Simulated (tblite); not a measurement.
# Molecular dynamics, with input and output: C$_{7}$H$_{8}$O$_{3}$

- system: C$_{7}$H$_{8}$O$_{3}$, SMILES C=CC1=CCOC1.O=C=O
- method: GFN2-xTB Langevin dynamics, gas phase (tblite 0.8.0)

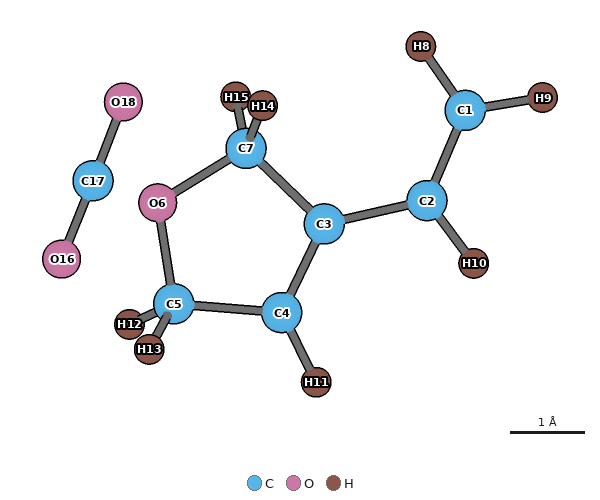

*The starting structure (ball-and-stick view, seen at a tilt; atoms are numbered from 1 in the order of the input).*

### Key numbers

```json
{"quantity": "outcome", "value": "finished"}
{"quantity": "mean temperature over the second half", "value": "490 K"}
{"quantity": "trajectory", "value": "21 frames kept, 1500 fs"}
{"quantity": "hardware", "value": "1 CPU thread, shared host"}
{"quantity": "wall time", "value": "25 s"}
{"quantity": "peak memory", "value": "0.27 GiB"}
```

### Input
```
{"job": {"kind": "md", "xc": "GFN2-xTB", "basis": "xTB", "temperature": 500.0, "steps": 3000}, "charge": 0, "multiplicity": 1, "parts": [{"atoms": "0-14", "charge": 0, "multiplicity": 1}, {"atoms": "15-17", "charge": 0, "multiplicity": 1}]}
C      2.396499     0.276572     0.273670
C      1.430405    -0.591872    -0.007049
C      0.027401    -0.265265    -0.089784
C     -0.982164    -1.088817    -0.379175
C     -2.273698    -0.342174    -0.373833
O     -1.945579     0.978104     0.041656
C     -0.532973     1.115366     0.131228
H      2.192608     1.315714     0.467780
H      3.428468    -0.026067     0.317394
H      1.668809    -1.630572    -0.197164
H     -0.930689    -2.138572    -0.598847
H     -2.733640    -0.313380    -1.373677
H     -3.008745    -0.763678     0.324584
H     -0.279557     1.522280     1.117517
H     -0.180276     1.818269    -0.637009
O     -3.927511     0.827460     2.078173
C     -3.093185     1.593736     2.246187
O     -2.288890     2.369711     2.495324
```

The first line tells a small driver script what to run in tblite; the rest is the geometry in Å.

Run as:
```bash
OMP_NUM_THREADS=1 python <driver script> task.json out
```

### Output
```
t/fs     T/K      E/eV
    0.0   410.8   -850.33084
   75.0   415.4   -849.65446
  150.0   375.2   -849.67567
  225.0   481.0   -849.30352
  300.0   693.1   -849.20981
  375.0   518.2   -849.33724
  450.0   531.8   -849.17848
  525.0   755.0   -849.33027
  600.0   463.6   -849.05285
  675.0   426.0   -848.81660
  750.0   466.2   -849.71724
  825.0   419.0   -849.39051
  900.0   490.6   -849.14535
  975.0   457.8   -848.98816
 1050.0   596.8   -849.31018
 1125.0   458.9   -848.90733
 1200.0   614.6   -849.12121
 1275.0   427.2   -849.38213
 1350.0   504.2   -849.50417
 1425.0   360.6   -848.99248
 1500.0   593.4   -849.36357
```

### Trajectory as extended XYZ (Å, eV, eV/Å), 12 of the 21 frames kept, from step=0 to step=3000
```
18
Properties=species:S:1:pos:R:3:forces:R:3 step=0 time_fs=0.0 energy=-850.33084 temperature=410.8
C     3.0094    0.0179   -0.0506    0.0010   0.0020  -0.0030
C     2.0433   -0.8506   -0.3313   -0.0030   0.0010   0.0000
C     0.6403   -0.5240   -0.4141   -0.0010  -0.0030   0.0030
C    -0.3692   -1.3475   -0.7035   -0.0100  -0.0020   0.0010
C    -1.6608   -0.6009   -0.6981   -0.0010   0.0030   0.0000
O    -1.3327    0.7194   -0.2826    0.0020  -0.0030   0.0000
C     0.0800    0.8567   -0.1930    0.0040  -0.0040  -0.0030
H     2.8055    1.0570    0.1435   -0.0030  -0.0020  -0.0020
H     4.0414   -0.2848   -0.0069   -0.0030   0.0000   0.0040
H     2.2817   -1.8893   -0.5214    0.0020   0.0080   0.0020
H    -0.3178   -2.3973   -0.9231   -0.0010   0.0020  -0.0010
H    -2.1207   -0.5721   -1.6980    0.0050  -0.0020   0.0020
H    -2.3958   -1.0224    0.0003    0.0020   0.0000  -0.0020
H     0.3334    1.2636    0.7932    0.0040   0.0000  -0.0040
H     0.4327    1.5596   -0.9613   -0.0010   0.0030   0.0010
O    -3.3146    0.5687    1.7539    0.0000   0.0060   0.0000
C    -2.4803    1.3350    1.9219    0.0140   0.0000   0.0010
O    -1.6760    2.1110    2.1710   -0.0100  -0.0080   0.0010
18
Properties=species:S:1:pos:R:3:forces:R:3 step=300 time_fs=150.0 energy=-849.67567 temperature=375.2
C     2.9873    0.0067   -0.2761   -0.4650  -0.6390   0.1000
C     1.9931   -0.8879   -0.4422    0.3840   0.9000  -1.3060
C     0.6244   -0.4638   -0.7257   -0.4010  -0.6010   0.5540
C    -0.4652   -1.1109   -1.2187    2.1470  -0.2310   0.4330
C    -1.6435   -0.2971   -1.0514   -2.3660   0.5360   1.5500
O    -1.2029    0.8639   -0.3245   -1.9530   0.0540  -0.3550
C     0.1560    0.9422   -0.3395    1.3890  -0.8440  -2.3910
H     2.7198    1.0463   -0.1800    0.3970   0.0070   0.0660
H     4.0378   -0.2962   -0.2126   -0.6650   0.2430   0.0990
H     2.2675   -1.9030   -0.6638   -0.2350  -0.3620   0.2260
H    -0.5626   -2.1227   -1.5526    0.2680  -0.1280  -0.1470
H    -2.1910    0.0833   -1.9388    0.1900  -0.5710   0.1750
H    -2.4097   -0.8914   -0.3364    1.0820   1.1800  -1.3790
H     0.4546    1.2579    0.6077    0.8690   0.6420   1.4790
H     0.5867    1.6135   -1.1690   -0.6350  -0.1870   0.8620
O    -2.8921    0.3200    1.9824    0.6550   1.2040   0.4600
C    -2.1899    1.2321    2.1116   -1.2820  -2.2700  -0.8890
O    -1.4524    2.0887    2.1869    0.6190   1.0690   0.4640
18
Properties=species:S:1:pos:R:3:forces:R:3 step=600 time_fs=300.0 energy=-849.20981 temperature=693.1
C     3.4060   -0.0738   -0.2921   -0.7740  -3.4170  -0.1060
C     2.4672   -1.0435   -0.4584   -0.2560   1.9230   0.2350
C     1.0940   -0.5824   -0.6856   -0.1270   0.9090   1.1280
C     0.0505   -1.3677   -0.8837   -0.7960  -0.4170  -0.6190
C    -1.2487   -0.6084   -0.7978    0.7790   0.0110   2.4730
O    -0.8669    0.8099   -0.5548   -0.8420  -2.4190  -0.5500
C     0.5086    0.8307   -0.3376    1.0090  -1.1080   0.4930
H     3.0931    0.8668   -0.0524   -0.5220   2.2630  -0.2200
H     4.4343   -0.2907   -0.2222    0.8430  -0.2810   0.2700
H     2.5322   -2.1181   -0.2957    0.5700   0.3850  -0.7280
H     0.1545   -2.4172   -1.1524   -0.4900   0.3430   0.1900
H    -1.9081   -0.7087   -1.5876   -0.9040   0.2500  -2.1250
H    -1.8909   -1.0538    0.0492    0.9760   0.7520  -0.3710
H     0.6882    0.9125    0.7664    0.2870   0.5920  -0.6190
H     0.8977    1.6388   -0.9533    0.3870   0.1230   0.3210
O    -1.9292    0.1401    1.9377   -1.9310  -6.3590   0.3200
C    -1.5813    1.1784    1.9331    1.7660   7.3120  -0.1630
O    -1.3000    2.2978    1.9631    0.0260  -0.8630   0.0710
18
Properties=species:S:1:pos:R:3:forces:R:3 step=750 time_fs=375.0 energy=-849.33724 temperature=518.2
C     3.7410    0.1578   -0.2657    1.8100  -0.6290   0.1710
C     2.8647   -0.7773   -0.2090   -2.5460  -1.0960   0.8050
C     1.4654   -0.4783   -0.3340    0.6150   0.1510  -0.2050
C     0.5092   -1.3569   -0.5421   -1.0980  -2.1710  -0.8850
C    -0.8034   -0.6213   -0.7881    2.0200   0.7010  -0.4610
O    -0.4733    0.6763   -0.2276   -1.5920   0.1150  -1.3230
C     0.8929    0.9061   -0.2921    0.6420   0.2170   0.2820
H     3.5909    1.1221   -0.5114   -0.7000   2.7730  -0.6690
H     4.7198   -0.1428   -0.1557    2.1840  -0.2270   0.2720
H     3.0751   -1.7720    0.1072    0.3230  -0.5830  -0.1640
H     0.6654   -2.4964   -0.5690   -0.5250   2.0270  -0.0980
H    -1.1990   -0.6064   -1.8416    0.8880   0.2650   0.4370
H    -1.5851   -0.9783   -0.2277   -1.8790  -0.9640   1.5950
H     1.1226    1.4182    0.6441    0.3920   0.0880   0.1860
H     1.2496    1.5832   -1.1052   -0.4590  -0.4910  -0.0070
O    -1.6160    0.2284    2.1613    0.3320   2.0040  -0.8170
C    -1.3827    1.3565    1.9738   -0.0350   0.4810   2.0030
O    -1.1850    2.5032    2.1264   -0.3720  -2.6600  -1.1240
18
Properties=species:S:1:pos:R:3:forces:R:3 step=1050 time_fs=525.0 energy=-849.33027 temperature=755.0
C     4.2028   -0.2627    0.5511   -1.2010  -0.6760  -2.1000
C     3.1598   -1.0308    0.1027    1.6130   0.0640   1.3030
C     1.8841   -0.4514   -0.2005   -1.6720  -1.5820   0.8200
C     0.7383   -1.1638    0.0401    1.6550  -1.3840  -0.2080
C    -0.4196   -0.3594   -0.2943   -0.2090   1.0350  -0.4430
O     0.0107    0.9801   -0.4054    2.0940   0.2130   0.2630
C     1.4908    0.9627   -0.3970   -0.6840   1.3560  -1.3350
H     4.1238    0.7627    0.2241    0.0350   0.2970   0.5770
H     5.2117   -0.5443    0.7951   -0.3110  -0.5170   0.2210
H     3.0942   -2.1445    0.1947    0.4270   1.1060   0.0440
H     0.6170   -2.2772    0.2034    0.3910   1.6020  -0.0930
H    -0.7564   -0.7361   -1.2507   -0.6290  -0.0300  -0.7430
H    -1.2320   -0.2561    0.3713   -1.1070  -0.7320   0.9930
H     1.9639    1.6002    0.3736   -0.7060  -0.0390   0.0130
H     1.7361    1.4563   -1.3878    0.2800  -0.7510   0.7070
O    -0.7114    0.6279    3.0380   -0.3290   0.0140   0.3020
C    -0.8176    1.6673    2.5710    0.7040   0.7310  -1.1240
O    -0.8093    2.6771    2.0167   -0.3490  -0.7060   0.8020
18
Properties=species:S:1:pos:R:3:forces:R:3 step=1350 time_fs=675.0 energy=-848.81660 temperature=426.0
C     4.5180    0.0208    0.6232    1.6660  -1.9850   0.4010
C     3.5360   -0.8316    0.7738   -4.4040  -0.0560   0.2020
C     2.0330   -0.4648    0.4964    4.5170   3.4710  -0.1090
C     0.9972   -1.1915    0.3826   -3.0150  -4.5760   0.6790
C    -0.2735   -0.4150    0.1934   -0.2020  -1.8760   0.8010
O     0.1400    0.8590    0.0599   -0.5720   2.6760  -1.2530
C     1.4718    0.9925    0.3366    1.8840  -0.4140   2.0830
H     4.4028    0.9386    0.1352    0.0450   0.9500  -0.2830
H     5.5300   -0.4014    0.8536   -0.8250   0.9670  -0.2290
H     3.5084   -1.8214    1.2599    0.6970   0.6390  -0.4420
H     0.9675   -2.3032    0.5597   -0.0950   1.2270  -0.4150
H    -0.9143   -0.8093   -0.5884    0.1490   0.1520  -0.8970
H    -0.9368   -0.3665    1.0418   -0.4040  -0.9640   1.1870
H     1.6929    1.5438    1.3127   -0.5230  -0.6150  -0.2350
H     1.8501    1.6825   -0.3601    1.1030   0.4000  -1.4860
O    -0.0929    0.7860    3.4970   -1.9990   5.5500  -1.6330
C    -0.4631    1.8647    3.0824    1.8050  -4.6730   0.5400
O    -0.7605    2.8265    2.5226    0.1740  -0.8710   1.0890
18
Properties=species:S:1:pos:R:3:forces:R:3 step=1650 time_fs=825.0 energy=-849.39051 temperature=419.0
C     4.5223   -0.2603    1.3227   -0.6080  -0.5900  -2.5010
C     3.5221   -1.0995    0.9385    2.0610  -0.8270   1.6490
C     2.2434   -0.8182    0.4719   -2.7230  -0.6030  -0.2930
C     1.1845   -1.6963    0.3995    2.3600   0.1530   0.8320
C    -0.0263   -0.9288    0.1269   -1.2330  -0.7830   0.1200
O     0.2939    0.4199    0.2015    0.5640   1.2180   0.1790
C     1.7115    0.5735    0.1425    0.7700  -0.4290   1.1970
H     4.5482    0.7265    0.8464    0.0330  -0.2200   0.8580
H     5.4586   -0.7606    1.4928    0.1240   0.4560   0.6590
H     3.6528   -2.1538    1.2641   -0.1240   0.5570  -0.3620
H     1.2255   -2.7811    0.5958   -0.1100   0.9500  -0.2240
H    -0.3428   -1.1417   -0.8765   -0.5700  -0.2990  -1.0700
H    -0.8870   -1.2194    0.7879    0.5980   0.5040  -0.1580
H     2.0787    1.2637    0.9978   -0.6480  -0.4750  -1.5870
H     2.1103    0.8210   -0.8776   -0.5140   0.4240   0.7620
O    -0.4251    0.8473    3.5625    1.5460  -2.9550   0.7330
C    -0.7633    1.8433    3.1851   -2.2800   3.3200  -0.5090
O    -1.2794    2.8443    2.9441    0.7540  -0.4020  -0.2850
18
Properties=species:S:1:pos:R:3:forces:R:3 step=1950 time_fs=975.0 energy=-848.98816 temperature=457.8
C     4.3509   -0.5475    1.6267    1.6010  -1.0560   0.9390
C     3.4900   -1.5395    1.3496   -1.1600   2.4080   0.3900
C     2.1612   -1.1357    0.8724    0.7970   0.3160   0.0290
C     1.1197   -1.8733    0.5365   -1.3680  -0.5440  -0.4070
C    -0.1115   -0.9901    0.3761   -0.0150   0.2210  -0.5420
O     0.4261    0.3564    0.3080    0.5140  -0.6370   0.9850
C     1.8235    0.3120    0.6318    1.3160   1.0570  -0.8460
H     4.2868    0.5162    1.4548   -0.4160  -0.3860  -0.4890
H     5.3180   -0.7699    2.1403   -0.8350  -0.0820  -0.4660
H     3.4957   -2.5056    1.7869    0.6550  -0.6730  -0.2000
H     1.0534   -2.9551    0.4857   -0.0300   0.3350   0.1160
H    -0.8471   -1.0649   -0.4967    1.2880  -0.3080   0.6870
H    -0.7300   -1.2206    1.2742    0.1380   0.6490  -0.0870
H     2.2336    1.0686    1.5100   -1.4690  -1.5690  -1.9620
H     2.4378    0.5318   -0.3828   -1.0450   0.2950   1.8720
O    -0.3120    0.6774    3.3917    0.1270  -1.6220   0.1220
C    -0.9902    1.5870    3.3520    2.4050  -1.9760  -0.0230
O    -1.4337    2.6059    3.3163   -2.5030   3.5730  -0.1190
18
Properties=species:S:1:pos:R:3:forces:R:3 step=2250 time_fs=1125.0 energy=-848.90733 temperature=458.9
C     4.5652   -0.5512    1.7654    2.1450   0.9380  -1.4120
C     3.4524   -1.2477    1.7021    0.9500  -1.5860   0.1810
C     2.2719   -0.8952    1.0288   -0.5230   3.4290   0.3090
C     1.3594   -1.6710    0.5436   -2.4700  -1.4030  -0.2370
C     0.1789   -0.8491    0.0257    1.7150   0.0460  -2.9650
O     0.4335    0.5469    0.2439    0.8530  -1.3570   1.6320
C     1.7783    0.5947    0.7916   -0.3580  -2.4180  -1.2460
H     4.8195    0.3850    1.2250   -1.0150  -0.3580   0.6970
H     5.5113   -1.0322    1.9744   -0.1960  -0.1110   0.7950
H     3.5248   -2.3066    2.0474   -0.3740   0.8580  -0.0800
H     1.3849   -2.7580    0.6878   -0.4160   0.5770  -0.5340
H     0.2730   -0.7842   -1.1282   -0.7890  -1.2860   1.0080
H    -0.7523   -1.2529    0.3646   -0.6290   0.2750   0.1390
H     1.6610    1.0066    1.7316    0.5640   1.5640   1.5720
H     2.3902    1.0105    0.0182    0.6040   0.8700   0.0810
O     0.0989    0.0341    3.2692    0.1570  -0.8520   0.2060
C    -0.6786    0.8169    3.5432   -2.1720   4.1160   0.2030
O    -1.3777    1.7517    3.7360    1.9540  -3.3030  -0.3490
18
Properties=species:S:1:pos:R:3:forces:R:3 step=2400 time_fs=1200.0 energy=-849.12121 temperature=614.6
C     4.4763   -0.3062    2.1055    0.0570   0.2780  -1.4300
C     3.5049   -1.1397    1.6689    1.2740  -0.0450   1.3420
C     2.3237   -0.7486    1.0080   -1.3260   1.1200  -0.7820
C     1.3490   -1.4702    0.4276    0.2950  -1.9330   1.3160
C     0.3632   -0.7400   -0.3775    2.1960   1.3250   0.1510
O     0.7597    0.6044   -0.0054   -0.1790   1.6340  -0.2790
C     2.0691    0.7157    0.6178   -0.5520  -1.3980   0.4610
H     4.2613    0.7620    1.9535    0.6670  -0.4960   0.1430
H     5.5432   -0.6125    2.2210   -1.4170   0.2440   0.5900
H     3.5705   -2.1644    1.9668    0.1840  -0.6980  -0.4230
H     1.2423   -2.5413    0.5013    0.2220  -0.1230   0.0800
H     0.6041   -1.0460   -1.4272   -0.2060   0.7480   0.0520
H    -0.7009   -0.8116   -0.2507   -0.3200  -0.2580   0.4950
H     2.2154    1.4140    1.5089   -1.1720  -0.6840  -1.0480
H     2.8195    1.0039   -0.1014    0.2470   0.2940  -0.6090
O     0.3737    0.0309    3.9786   -0.4580  -0.2180  -0.8600
C    -0.4698    0.7832    3.7767   -0.7110   2.3410   1.7780
O    -1.2215    1.6748    3.8669    1.1970  -2.1300  -0.9760
18
Properties=species:S:1:pos:R:3:forces:R:3 step=2700 time_fs=1350.0 energy=-849.50417 temperature=504.2
C     4.6779   -0.6084    2.0967    0.3350   0.5270   1.5190
C     3.7926   -1.4197    1.5492   -0.8350   1.0030  -1.2250
C     2.5964   -0.9121    0.8139    0.7020  -0.8180   1.0080
C     1.4473   -1.5489    0.6481   -0.8880   0.4630  -0.7500
C     0.5443   -0.6428   -0.2099    1.1120  -2.4620  -0.8140
O     1.1633    0.5720   -0.2768   -0.7880   0.8030  -0.7960
C     2.4470    0.4368    0.1785    0.9020   1.4000   2.1860
H     4.3758    0.4564    2.1639    0.8160  -0.7750   0.0210
H     5.5367   -0.9926    2.7315   -1.1170   0.7140  -1.1270
H     3.9618   -2.4609    1.4554   -0.0380  -0.7920   0.1420
H     1.0843   -2.4929    1.0067    0.2170  -0.0500  -0.0820
H     0.4794   -1.0851   -1.2483   -0.2530   0.0330   0.5750
H    -0.3993   -0.5465    0.2173   -1.9060   0.1530   0.5600
H     2.4456    1.2597    0.9832    1.1850  -0.7060  -0.8560
H     3.1760    0.5472   -0.6066    0.5320   0.5170  -0.3090
O     1.1259    0.3176    3.9617   -0.6150   0.6480   0.3430
C     0.0504    0.7174    3.8591    1.1340  -1.1780  -0.6910
O    -1.0321    0.9781    3.6173   -0.4950   0.5190   0.2970
18
Properties=species:S:1:pos:R:3:forces:R:3 step=3000 time_fs=1500.0 energy=-849.36357 temperature=593.4
C     5.3169   -0.8268    1.2183   -1.1490  -1.8320   2.3060
C     4.1093   -1.3533    1.5415    1.1700   0.0230  -0.4720
C     2.8975   -1.0004    0.8907   -0.3800   0.7850  -0.2590
C     1.6549   -1.4952    0.9853    0.5980  -1.0400  -0.7940
C     0.8486   -0.7404   -0.0076   -0.0860  -0.1810   0.3570
O     1.5166    0.4590   -0.2451   -0.8960   0.8340  -0.7980
C     2.8185    0.2496    0.0180    4.1820  -0.0170   0.0890
H     5.4557    0.0629    0.7312   -0.0310   1.5270  -1.4950
H     6.2048   -1.1429    1.7392    0.0270  -0.3410   0.0520
H     3.9497   -2.1779    2.2165    0.5850  -0.2160   0.1270
H     1.2591   -2.4373    1.3831    0.4830   0.7120   0.0450
H     0.6310   -1.3069   -0.8932    0.3540  -0.5920  -1.0280
H    -0.0926   -0.5093    0.3631   -2.1390   0.7020   0.9680
H     3.3632    1.0602    0.5879   -1.1150  -0.0800  -0.2290
H     3.5600    0.1861   -0.9168   -1.5570  -0.4000   0.9590
O     1.4104   -0.1263    3.3119    0.1220  -0.0030   0.3530
C     0.2747   -0.0400    3.3715   -2.9650   0.4420  -0.3830
O    -0.8927    0.0651    3.3624    2.7990  -0.3230   0.2040
```

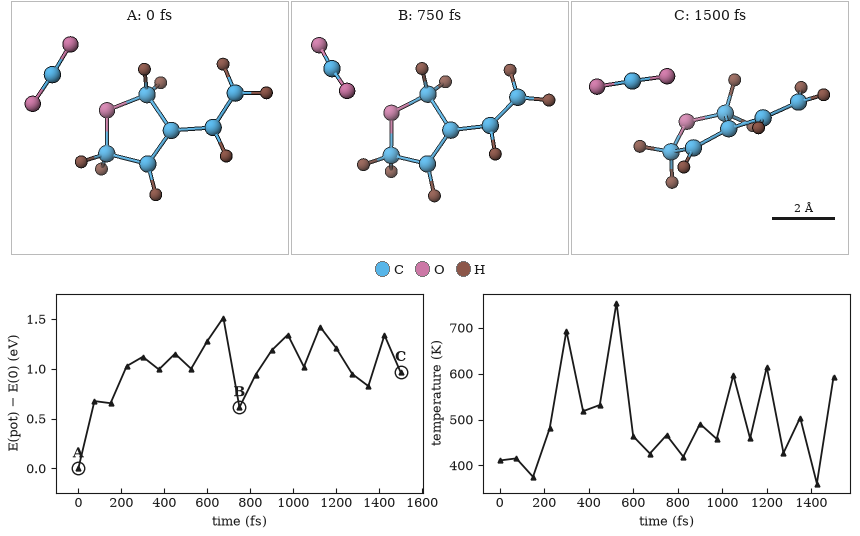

*Frames of the molecular dynamics (ball-and-stick, seen at a tilt) above the curves, on which the letters mark them.*

The trajectory kept here has 21 frames over 1500 fs. The temperature starts at 411 K, ranges from 361 to 755 K and averages 490 K over the second half. The potential energy ends 0.967 eV above its first value. After an unweighted best fit of the last frame on the first, the root-mean-square displacement is 1.23 Å, and O18 has moved furthest (2.56 Å).

Hardware: one thread of Intel Xeon Platinum 8488C. The machine was shared with other jobs.
